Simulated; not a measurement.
```xyz
10

Al   -0.0011   -0.0013   -0.0032
N     1.7548   -0.0040   -0.0082
C     2.9701   -0.0060   -0.0105
O     4.1237   -0.0080   -0.0127
N    -0.8761    1.5210    0.0029
C    -1.4769    2.5775    0.0079
O    -2.0473    3.5801    0.0126
N    -0.8815   -1.5205    0.0000
C    -1.4928   -2.5708    0.0038
O    -2.0729   -3.5679    0.0075
```

Geometry: PBE0-D4/def2-SVP.

The calculation used UKS PBE0-D4/def2-TZVP.

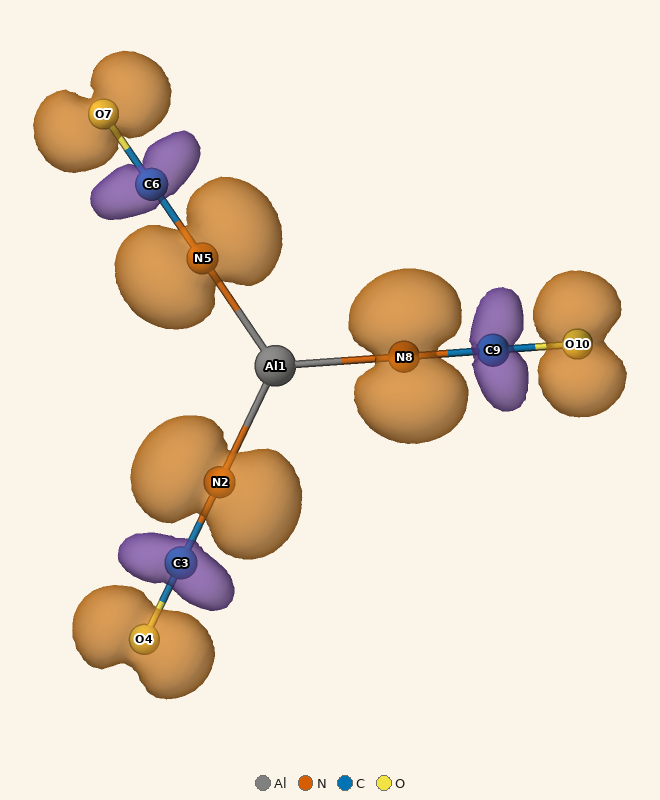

C3AlN3O3 (Al(NCO)3) (charge +1, doublet). Isosurfaces of the spin density at +0.015 (orange) and −0.015 e/Å³ (purple), seen across its widest extent.

**Which atoms carry the spin?**

The unpaired spin (1 electron) lies mostly on N2 (about 0.2), N5 (about 0.2), N8 (about 0.2), O4 (about 0.1), O7 (about 0.1) and O10 (about 0.1), in electrons by Hirshfeld's partition.

The PBE0-D4/def2-TZVP single point behind this (10 atoms in its input) took 17 s (wall time) on 4 threads of AMD EPYC 7R43. The host was shared with other jobs. The program was a development build.
